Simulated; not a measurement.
Molecular dynamics of C2H8Sn (part 1 of 4)

- system: C2H8Sn
- method: RKS PBE/def2-SVP

It belongs to a series of runs on one base structure; here: dynamics from the start. Figures and captions count atoms from 1; the log counts them from 0 in places.

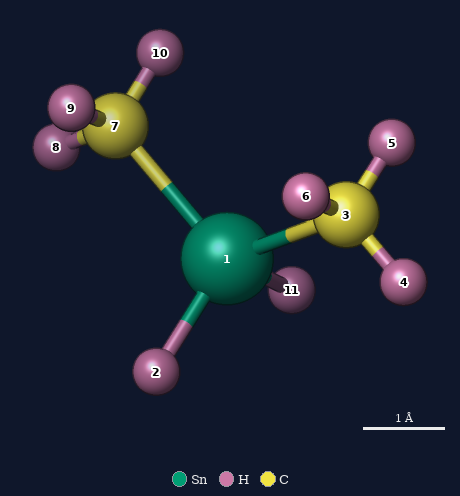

Fig. 1: The structure as given in the input (ball-and-stick view, seen at a tilt; atoms are numbered from 1 in the order of the input). Sticks mark near contacts. Bond lengths as drawn: C–H 1.11 Å, C–Sn 2.17 Å and H–Sn 1.74 Å.

**Summary**

| quantity | value |
| --- | --- |
| outcome | finished |
| mean temperature over the second half | 143 K |
| trajectory | 100 steps, 50 fs |
| ensemble | nve |
| temperature in the input | 300.0 K |
| time step | 0.5 fs |
| potential energy (last step) | −8030.0563 eV |
| mean-field energy (last step) | −8030.0563 eV |
| largest force (length of the vector) (last step) | 0.974 eV/Å |
| hardware | 1 thread of Arm Neoverse V1, 24 GiB of memory available, shared host |
| wall time | 4.9 min |
| peak memory | 0.12 GiB |

So short a trajectory is not equilibrated.

**The input**
```yaml
crystal:
  periodic: [false, false, false]
  atoms:
    - { symbol: Sn, position_ang: [-0.032647, -0.058094, -0.108951] }
    - { symbol: H, position_ang: [-0.179786, -0.300556, 1.603988] }
    - { symbol: C, position_ang: [2.070752, 0.016592, -0.656371] }
    - { symbol: H, position_ang: [2.571197, -0.930659, -0.379457] }
    - { symbol: H, position_ang: [2.173009, 0.170349, -1.747561] }
    - { symbol: H, position_ang: [2.568334, 0.852168, -0.128043] }
    - { symbol: C, position_ang: [-1.023674, 1.794651, -0.670826] }
    - { symbol: H, position_ang: [-2.100527, 1.741779, -0.420697] }
    - { symbol: H, position_ang: [-0.570703, 2.644962, -0.125708] }
    - { symbol: H, position_ang: [-0.916481, 1.967495, -1.758895] }
    - { symbol: H, position_ang: [-0.795573, -1.393188, -0.914979] }
basis:
  gaussian: { orbitals: def2-SVP }
hamiltonian:
  xc: pbe
md:
  timestep: 0.5
  n_steps: 100
  ensemble: nve
  temperature: 300.0
  initial_velocities: maxwell_boltzmann
  seed: 766860
  masses: [{ species: H, mass: 2.014 }]
```

Launched with:
```bash
dft run input.yaml --threads 1 --pin off --max-ram 2048MiB --backend cpu --events-out ev --progress --plain --runs-dir out
```

**Output**
```
Engine: dft, aarch64-unknown-linux-gnu
Functional definition: PBE
  parameter kappa = 0.804
  parameter beta = 0.06672455060314922
  exchange = pbe_x(kappa = kappa, mu = beta*pi^2/3)
  correlation = pbe_c(beta = beta)
1071 factors; their error is unknown
mean field evaluation 1: about -8016.5987 eV, gradient 7.3e1 eV
mean field evaluation 2: about -7992.3747 eV, gradient 1.1e2 eV
mean field evaluation 4: about -8030.1353 eV, gradient 4.0e0 eV
mean field evaluation 8: about -8030.1951 eV, gradient 4.0e-2 eV
mean field evaluation 16: about -8030.1704 eV, gradient 2.3e-5 eV
mean field -8030.17040315 eV, -295.1033192707 hartree, gradient 2.3e-5 eV, S^2 0.000000; 0 other end points of the search recorded, 0 dependent functions left out
the calculation of the forces begins
reference -8030.17044420 eV, -295.1033207792 hartree; 21, 21 occupied and 73, 73 virtual orbitals, 1071 factors
md step     0: t =     0.00 fs  T =   300.0 K  F+E_penalty+E_count = -8030.17040315 eV  E_kin = 0.349002 eV  conserved = -8029.82140115 eV  (25 SCF iters)
these checks for a lower state are left out or cut short: starts, cluster_reference, orbital_swaps, neighbouring_geometries, increment
1071 factors; their error is unknown
mean field -8030.16698423 eV, -295.1031936279 hartree, gradient 1.7e-5 eV, S^2 0.000000; 0 other end points of the search recorded, 0 dependent functions left out
the calculation of the forces begins
reference -8030.16702531 eV, -295.1031951375 hartree; 21, 21 occupied and 73, 73 virtual orbitals, 1071 factors
md step     1: t =     0.50 fs  T =   297.1 K  F+E_penalty+E_count = -8030.16698423 eV  E_kin = 0.345601 eV  conserved = -8029.82138350 eV  (27 SCF iters)
[... from here on the SCF iterations and repeated set-up lines of each step are left out, up to the last step ...]
md step     2: t =     1.00 fs  T =   288.6 K  F+E_penalty+E_count = -8030.15703432 eV  E_kin = 0.335708 eV  conserved = -8029.82132635 eV  (27 SCF iters)
md step     3: t =     1.50 fs  T =   275.3 K  F+E_penalty+E_count = -8030.14146171 eV  E_kin = 0.320223 eV  conserved = -8029.82123824 eV  (27 SCF iters)
md step     4: t =     2.00 fs  T =   258.3 K  F+E_penalty+E_count = -8030.12165862 eV  E_kin = 0.300526 eV  conserved = -8029.82113307 eV  (27 SCF iters)
md step     5: t =     2.50 fs  T =   239.2 K  F+E_penalty+E_count = -8030.09928394 eV  E_kin = 0.278257 eV  conserved = -8029.82102728 eV  (27 SCF iters)
md step     6: t =     3.00 fs  T =   219.3 K  F+E_penalty+E_count = -8030.07600706 eV  E_kin = 0.255071 eV  conserved = -8029.82093626 eV  (28 SCF iters)
md step     7: t =     3.50 fs  T =   199.8 K  F+E_penalty+E_count = -8030.05326736 eV  E_kin = 0.232396 eV  conserved = -8029.82087111 eV  (28 SCF iters)
md step     8: t =     4.00 fs  T =   181.6 K  F+E_penalty+E_count = -8030.03210017 eV  E_kin = 0.211264 eV  conserved = -8029.82083648 eV  (28 SCF iters)
md step     9: t =     4.50 fs  T =   165.2 K  F+E_penalty+E_count = -8030.01306140 eV  E_kin = 0.192231 eV  conserved = -8029.82083041 eV  (28 SCF iters)
md step    10: t =     5.00 fs  T =   150.8 K  F+E_penalty+E_count = -8029.99625566 eV  E_kin = 0.175410 eV  conserved = -8029.82084568 eV  (28 SCF iters)
md step    11: t =     5.50 fs  T =   138.0 K  F+E_penalty+E_count = -8029.98144696 eV  E_kin = 0.160575 eV  conserved = -8029.82087228 eV  (28 SCF iters)
md step    12: t =     6.00 fs  T =   126.6 K  F+E_penalty+E_count = -8029.96821534 eV  E_kin = 0.147315 eV  conserved = -8029.82089993 eV  (28 SCF iters)
md step    13: t =     6.50 fs  T =   116.2 K  F+E_penalty+E_count = -8029.95612055 eV  E_kin = 0.135201 eV  conserved = -8029.82091993 eV  (27 SCF iters)
md step    14: t =     7.00 fs  T =   106.5 K  F+E_penalty+E_count = -8029.94484278 eV  E_kin = 0.123917 eV  conserved = -8029.82092615 eV  (28 SCF iters)
md step    15: t =     7.50 fs  T =    97.4 K  F+E_penalty+E_count = -8029.93428280 eV  E_kin = 0.113367 eV  conserved = -8029.82091544 eV  (28 SCF iters)
md step    16: t =     8.00 fs  T =    89.2 K  F+E_penalty+E_count = -8029.92461434 eV  E_kin = 0.103727 eV  conserved = -8029.82088765 eV  (28 SCF iters)
md step    17: t =     8.50 fs  T =    82.0 K  F+E_penalty+E_count = -8029.91628671 eV  E_kin = 0.095441 eV  conserved = -8029.82084567 eV  (28 SCF iters)
md step    18: t =     9.00 fs  T =    76.7 K  F+E_penalty+E_count = -8029.90997698 eV  E_kin = 0.089182 eV  conserved = -8029.82079541 eV  (26 SCF iters)
md step    19: t =     9.50 fs  T =    73.7 K  F+E_penalty+E_count = -8029.90649227 eV  E_kin = 0.085747 eV  conserved = -8029.82074569 eV  (28 SCF iters)
md step    20: t =    10.00 fs  T =    73.9 K  F+E_penalty+E_count = -8029.90662695 eV  E_kin = 0.085920 eV  conserved = -8029.82070717 eV  (28 SCF iters)
md step    21: t =    10.50 fs  T =    77.6 K  F+E_penalty+E_count = -8029.91099116 eV  E_kin = 0.090300 eV  conserved = -8029.82069088 eV  (28 SCF iters)
md step    22: t =    11.00 fs  T =    85.2 K  F+E_penalty+E_count = -8029.91983837 eV  E_kin = 0.099133 eV  conserved = -8029.82070525 eV  (28 SCF iters)
md step    23: t =    11.50 fs  T =    96.4 K  F+E_penalty+E_count = -8029.93293368 eV  E_kin = 0.112180 eV  conserved = -8029.82075382 eV  (28 SCF iters)
md step    24: t =    12.00 fs  T =   110.6 K  F+E_penalty+E_count = -8029.94950172 eV  E_kin = 0.128668 eV  conserved = -8029.82083325 eV  (28 SCF iters)
md step    25: t =    12.50 fs  T =   126.7 K  F+E_penalty+E_count = -8029.96828212 eV  E_kin = 0.147349 eV  conserved = -8029.82093312 eV  (28 SCF iters)
md step    26: t =    13.00 fs  T =   143.3 K  F+E_penalty+E_count = -8029.98769310 eV  E_kin = 0.166655 eV  conserved = -8029.82103805 eV  (28 SCF iters)
md step    27: t =    13.50 fs  T =   159.0 K  F+E_penalty+E_count = -8030.00607319 eV  E_kin = 0.184942 eV  conserved = -8029.82113085 eV  (28 SCF iters)
md step    28: t =    14.00 fs  T =   172.6 K  F+E_penalty+E_count = -8030.02194879 eV  E_kin = 0.200752 eV  conserved = -8029.82119678 eV  (28 SCF iters)
md step    29: t =    14.50 fs  T =   183.1 K  F+E_penalty+E_count = -8030.03426493 eV  E_kin = 0.213038 eV  conserved = -8029.82122672 eV  (28 SCF iters)
md step    30: t =    15.00 fs  T =   190.2 K  F+E_penalty+E_count = -8030.04252642 eV  E_kin = 0.221307 eV  conserved = -8029.82121962 eV  (28 SCF iters)
md step    31: t =    15.50 fs  T =   194.0 K  F+E_penalty+E_count = -8030.04681720 eV  E_kin = 0.225635 eV  conserved = -8029.82118231 eV  (27 SCF iters)
md step    32: t =    16.00 fs  T =   194.8 K  F+E_penalty+E_count = -8030.04769760 eV  E_kin = 0.226570 eV  conserved = -8029.82112739 eV  (27 SCF iters)
md step    33: t =    16.50 fs  T =   193.4 K  F+E_penalty+E_count = -8030.04601031 eV  E_kin = 0.224940 eV  conserved = -8029.82106997 eV  (27 SCF iters)
md step    34: t =    17.00 fs  T =   190.5 K  F+E_penalty+E_count = -8030.04264797 eV  E_kin = 0.221624 eV  conserved = -8029.82102350 eV  (27 SCF iters)
md step    35: t =    17.50 fs  T =   186.8 K  F+E_penalty+E_count = -8030.03834467 eV  E_kin = 0.217348 eV  conserved = -8029.82099653 eV  (27 SCF iters)
md step    36: t =    18.00 fs  T =   182.7 K  F+E_penalty+E_count = -8030.03354221 eV  E_kin = 0.212551 eV  conserved = -8029.82099077 eV  (27 SCF iters)
md step    37: t =    18.50 fs  T =   178.2 K  F+E_penalty+E_count = -8030.02835704 eV  E_kin = 0.207355 eV  conserved = -8029.82100209 eV  (26 SCF iters)
md step    38: t =    19.00 fs  T =   173.3 K  F+E_penalty+E_count = -8030.02263923 eV  E_kin = 0.201617 eV  conserved = -8029.82102250 eV  (28 SCF iters)
md step    39: t =    19.50 fs  T =   167.7 K  F+E_penalty+E_count = -8030.01609217 eV  E_kin = 0.195049 eV  conserved = -8029.82104300 eV  (27 SCF iters)
md step    40: t =    20.00 fs  T =   161.0 K  F+E_penalty+E_count = -8030.00840948 eV  E_kin = 0.187353 eV  conserved = -8029.82105609 eV  (27 SCF iters)
md step    41: t =    20.50 fs  T =   153.3 K  F+E_penalty+E_count = -8029.99939227 eV  E_kin = 0.178335 eV  conserved = -8029.82105714 eV  (27 SCF iters)
md step    42: t =    21.00 fs  T =   144.4 K  F+E_penalty+E_count = -8029.98902494 eV  E_kin = 0.167980 eV  conserved = -8029.82104445 eV  (28 SCF iters)
md step    43: t =    21.50 fs  T =   134.5 K  F+E_penalty+E_count = -8029.97750583 eV  E_kin = 0.156487 eV  conserved = -8029.82101874 eV  (28 SCF iters)
md step    44: t =    22.00 fs  T =   124.0 K  F+E_penalty+E_count = -8029.96524063 eV  E_kin = 0.144258 eV  conserved = -8029.82098216 eV  (27 SCF iters)
md step    45: t =    22.50 fs  T =   113.4 K  F+E_penalty+E_count = -8029.95281158 eV  E_kin = 0.131874 eV  conserved = -8029.82093753 eV  (27 SCF iters)
md step    46: t =    23.00 fs  T =   103.2 K  F+E_penalty+E_count = -8029.94093360 eV  E_kin = 0.120045 eV  conserved = -8029.82088811 eV  (28 SCF iters)
md step    47: t =    23.50 fs  T =    94.2 K  F+E_penalty+E_count = -8029.93040261 eV  E_kin = 0.109565 eV  conserved = -8029.82083739 eV  (28 SCF iters)
md step    48: t =    24.00 fs  T =    87.0 K  F+E_penalty+E_count = -8029.92203628 eV  E_kin = 0.101247 eV  conserved = -8029.82078967 eV  (28 SCF iters)
md step    49: t =    24.50 fs  T =    82.4 K  F+E_penalty+E_count = -8029.91660326 eV  E_kin = 0.095853 eV  conserved = -8029.82075006 eV  (28 SCF iters)
md step    50: t =    25.00 fs  T =    80.8 K  F+E_penalty+E_count = -8029.91473983 eV  E_kin = 0.094016 eV  conserved = -8029.82072427 eV  (28 SCF iters)
md step    51: t =    25.50 fs  T =    82.6 K  F+E_penalty+E_count = -8029.91685864 eV  E_kin = 0.096141 eV  conserved = -8029.82071778 eV  (28 SCF iters)
md step    52: t =    26.00 fs  T =    88.0 K  F+E_penalty+E_count = -8029.92306340 eV  E_kin = 0.102329 eV  conserved = -8029.82073442 eV  (28 SCF iters)
md step    53: t =    26.50 fs  T =    96.5 K  F+E_penalty+E_count = -8029.93309154 eV  E_kin = 0.112317 eV  conserved = -8029.82077491 eV  (28 SCF iters)
md step    54: t =    27.00 fs  T =   107.9 K  F+E_penalty+E_count = -8029.94630759 eV  E_kin = 0.125472 eV  conserved = -8029.82083530 eV  (28 SCF iters)
md step    55: t =    27.50 fs  T =   121.1 K  F+E_penalty+E_count = -8029.96176535 eV  E_kin = 0.140858 eV  conserved = -8029.82090756 eV  (28 SCF iters)
md step    56: t =    28.00 fs  T =   135.3 K  F+E_penalty+E_count = -8029.97833700 eV  E_kin = 0.157357 eV  conserved = -8029.82098035 eV  (26 SCF iters)
md step    57: t =    28.50 fs  T =   149.4 K  F+E_penalty+E_count = -8029.99489025 eV  E_kin = 0.173849 eV  conserved = -8029.82104162 eV  (27 SCF iters)
md step    58: t =    29.00 fs  T =   162.8 K  F+E_penalty+E_count = -8030.01047470 eV  E_kin = 0.189393 eV  conserved = -8029.82108168 eV  (27 SCF iters)
md step    59: t =    29.50 fs  T =   174.8 K  F+E_penalty+E_count = -8030.02447034 eV  E_kin = 0.203374 eV  conserved = -8029.82109593 eV  (27 SCF iters)
md step    60: t =    30.00 fs  T =   185.3 K  F+E_penalty+E_count = -8030.03665674 eV  E_kin = 0.215570 eV  conserved = -8029.82108639 eV  (27 SCF iters)
md step    61: t =    30.50 fs  T =   194.4 K  F+E_penalty+E_count = -8030.04718020 eV  E_kin = 0.226119 eV  conserved = -8029.82106131 eV  (28 SCF iters)
md step    62: t =    31.00 fs  T =   202.3 K  F+E_penalty+E_count = -8030.05642544 eV  E_kin = 0.235393 eV  conserved = -8029.82103291 eV  (28 SCF iters)
md step    63: t =    31.50 fs  T =   209.6 K  F+E_penalty+E_count = -8030.06482733 eV  E_kin = 0.243814 eV  conserved = -8029.82101373 eV  (28 SCF iters)
md step    64: t =    32.00 fs  T =   216.3 K  F+E_penalty+E_count = -8030.07267816 eV  E_kin = 0.251665 eV  conserved = -8029.82101286 eV  (27 SCF iters)
md step    65: t =    32.50 fs  T =   222.6 K  F+E_penalty+E_count = -8030.07998762 eV  E_kin = 0.258954 eV  conserved = -8029.82103334 eV  (27 SCF iters)
md step    66: t =    33.00 fs  T =   228.1 K  F+E_penalty+E_count = -8030.08643457 eV  E_kin = 0.265363 eV  conserved = -8029.82107179 eV  (27 SCF iters)
md step    67: t =    33.50 fs  T =   232.3 K  F+E_penalty+E_count = -8030.09141777 eV  E_kin = 0.270298 eV  conserved = -8029.82111981 eV  (27 SCF iters)
md step    68: t =    34.00 fs  T =   234.7 K  F+E_penalty+E_count = -8030.09418290 eV  E_kin = 0.273016 eV  conserved = -8029.82116705 eV  (28 SCF iters)
md step    69: t =    34.50 fs  T =   234.5 K  F+E_penalty+E_count = -8030.09398252 eV  E_kin = 0.272779 eV  conserved = -8029.82120393 eV  (28 SCF iters)
md step    70: t =    35.00 fs  T =   231.2 K  F+E_penalty+E_count = -8030.09022564 eV  E_kin = 0.269002 eV  conserved = -8029.82122372 eV  (28 SCF iters)
md step    71: t =    35.50 fs  T =   224.7 K  F+E_penalty+E_count = -8030.08258556 eV  E_kin = 0.261362 eV  conserved = -8029.82122320 eV  (28 SCF iters)
md step    72: t =    36.00 fs  T =   214.8 K  F+E_penalty+E_count = -8030.07105397 eV  E_kin = 0.249852 eV  conserved = -8029.82120231 eV  (28 SCF iters)
md step    73: t =    36.50 fs  T =   201.8 K  F+E_penalty+E_count = -8030.05594536 eV  E_kin = 0.234782 eV  conserved = -8029.82116325 eV  (28 SCF iters)
md step    74: t =    37.00 fs  T =   186.3 K  F+E_penalty+E_count = -8030.03786511 eV  E_kin = 0.216755 eV  conserved = -8029.82110968 eV  (28 SCF iters)
md step    75: t =    37.50 fs  T =   169.0 K  F+E_penalty+E_count = -8030.01765458 eV  E_kin = 0.196609 eV  conserved = -8029.82104570 eV  (27 SCF iters)
md step    76: t =    38.00 fs  T =   150.7 K  F+E_penalty+E_count = -8029.99632434 eV  E_kin = 0.175348 eV  conserved = -8029.82097595 eV  (27 SCF iters)
md step    77: t =    38.50 fs  T =   132.4 K  F+E_penalty+E_count = -8029.97497863 eV  E_kin = 0.154073 eV  conserved = -8029.82090561 eV  (27 SCF iters)
md step    78: t =    39.00 fs  T =   115.1 K  F+E_penalty+E_count = -8029.95473051 eV  E_kin = 0.133890 eV  conserved = -8029.82084053 eV  (28 SCF iters)
md step    79: t =    39.50 fs  T =    99.6 K  F+E_penalty+E_count = -8029.93660681 eV  E_kin = 0.115820 eV  conserved = -8029.82078720 eV  (28 SCF iters)
md step    80: t =    40.00 fs  T =    86.6 K  F+E_penalty+E_count = -8029.92144520 eV  E_kin = 0.100693 eV  conserved = -8029.82075195 eV  (28 SCF iters)
md step    81: t =    40.50 fs  T =    76.6 K  F+E_penalty+E_count = -8029.90979508 eV  E_kin = 0.089055 eV  conserved = -8029.82073987 eV  (28 SCF iters)
md step    82: t =    41.00 fs  T =    69.7 K  F+E_penalty+E_count = -8029.90184120 eV  E_kin = 0.081088 eV  conserved = -8029.82075297 eV  (28 SCF iters)
md step    83: t =    41.50 fs  T =    65.8 K  F+E_penalty+E_count = -8029.89737586 eV  E_kin = 0.076587 eV  conserved = -8029.82078898 eV  (28 SCF iters)
md step    84: t =    42.00 fs  T =    64.5 K  F+E_penalty+E_count = -8029.89584091 eV  E_kin = 0.075001 eV  conserved = -8029.82084020 eV  (28 SCF iters)
md step    85: t =    42.50 fs  T =    64.9 K  F+E_penalty+E_count = -8029.89644996 eV  E_kin = 0.075555 eV  conserved = -8029.82089454 eV  (28 SCF iters)
md step    86: t =    43.00 fs  T =    66.6 K  F+E_penalty+E_count = -8029.89837775 eV  E_kin = 0.077440 eV  conserved = -8029.82093776 eV  (28 SCF iters)
md step    87: t =    43.50 fs  T =    68.8 K  F+E_penalty+E_count = -8029.90097988 eV  E_kin = 0.080023 eV  conserved = -8029.82095711 eV  (28 SCF iters)
md step    88: t =    44.00 fs  T =    71.4 K  F+E_penalty+E_count = -8029.90398597 eV  E_kin = 0.083040 eV  conserved = -8029.82094553 eV  (28 SCF iters)
md step    89: t =    44.50 fs  T =    74.5 K  F+E_penalty+E_count = -8029.90760250 eV  E_kin = 0.086698 eV  conserved = -8029.82090497 eV  (28 SCF iters)
md step    90: t =    45.00 fs  T =    78.8 K  F+E_penalty+E_count = -8029.91247636 eV  E_kin = 0.091629 eV  conserved = -8029.82084745 eV  (28 SCF iters)
md step    91: t =    45.50 fs  T =    84.9 K  F+E_penalty+E_count = -8029.91950570 eV  E_kin = 0.098713 eV  conserved = -8029.82079249 eV  (28 SCF iters)
md step    92: t =    46.00 fs  T =    93.5 K  F+E_penalty+E_count = -8029.92953765 eV  E_kin = 0.108776 eV  conserved = -8029.82076176 eV  (28 SCF iters)
md step    93: t =    46.50 fs  T =   105.1 K  F+E_penalty+E_count = -8029.94303824 eV  E_kin = 0.122267 eV  conserved = -8029.82077150 eV  (28 SCF iters)
md step    94: t =    47.00 fs  T =   119.5 K  F+E_penalty+E_count = -8029.95984453 eV  E_kin = 0.139018 eV  conserved = -8029.82082699 eV  (28 SCF iters)
md step    95: t =    47.50 fs  T =   136.0 K  F+E_penalty+E_count = -8029.97908497 eV  E_kin = 0.158164 eV  conserved = -8029.82092057 eV  (26 SCF iters)
md step    96: t =    48.00 fs  T =   153.2 K  F+E_penalty+E_count = -8029.99929640 eV  E_kin = 0.178262 eV  conserved = -8029.82103432 eV  (28 SCF iters)
md step    97: t =    48.50 fs  T =   169.8 K  F+E_penalty+E_count = -8030.01869687 eV  E_kin = 0.197551 eV  conserved = -8029.82114637 eV  (28 SCF iters)
md step    98: t =    49.00 fs  T =   184.2 K  F+E_penalty+E_count = -8030.03552278 eV  E_kin = 0.214286 eV  conserved = -8029.82123706 eV  (28 SCF iters)
md step    99: t =    49.50 fs  T =   195.2 K  F+E_penalty+E_count = -8030.04833442 eV  E_kin = 0.227041 eV  conserved = -8029.82129355 eV  (28 SCF iters)
these checks for a lower state are left out or cut short: starts, cluster_reference, orbital_swaps, neighbouring_geometries, increment
1071 factors; their error is unknown
mean field -8030.05622022 eV, -295.0991231256 hartree, gradient 1.7e-5 eV, S^2 0.000000; 0 other end points of the search recorded, 0 dependent functions left out
the calculation of the forces begins
reference -8030.05626156 eV, -295.0991246445 hartree; 21, 21 occupied and 73, 73 virtual orbitals, 1071 factors
1071 factors; their error is unknown
mean field -8030.05622022 eV, -295.0991231256 hartree, gradient 1.7e-5 eV, S^2 0.000000; 1 other end points of the search recorded, 0 dependent functions left out
the calculation of the forces begins
reference -8030.05626156 eV, -295.0991246445 hartree; 21, 21 occupied and 73, 73 virtual orbitals, 1071 factors
md step   100: t =    50.00 fs  T =   201.9 K  F+E_penalty+E_count = -8030.05622022 eV  E_kin = 0.234909 eV  conserved = -8029.82131123 eV  (26 SCF iters)
```

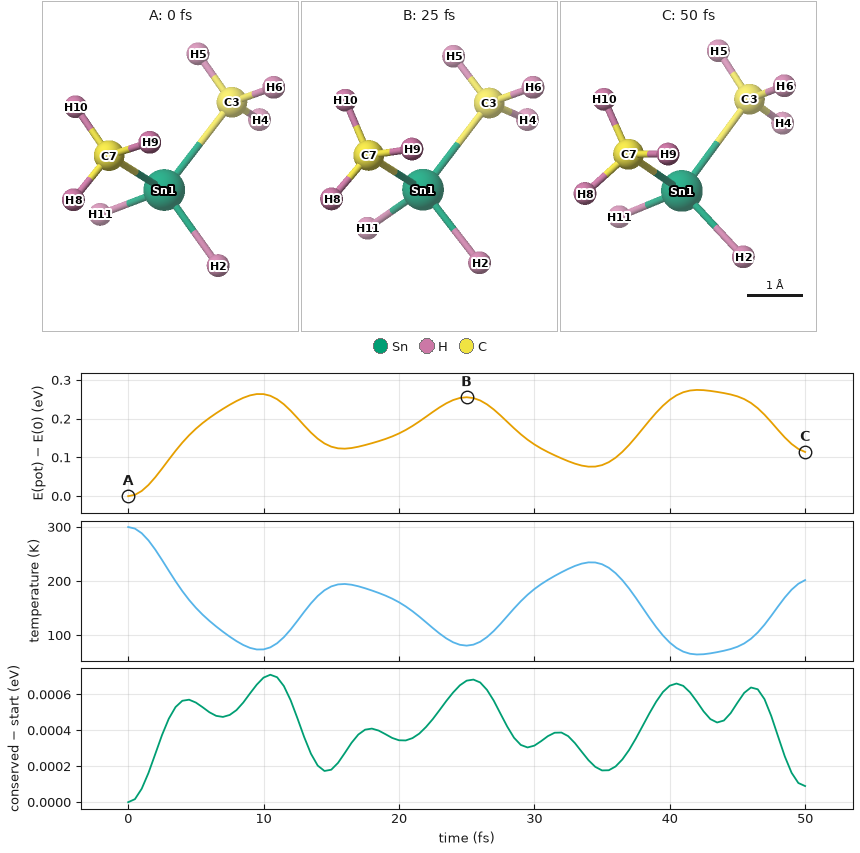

Fig. 2: Frames of the molecular dynamics (ball-and-stick, seen at a tilt) above the curves, on which the letters mark them. The trajectory kept here has 101 frames over 50 fs. The temperature starts at 300 K, ranges from 64 to 300 K and averages 143 K over the second half. The potential energy ends 0.114 eV above its first value. The conserved quantity stays within 0.00071 eV. After an unweighted best fit of the last frame on the first, the root-mean-square displacement is 0.16 Å.
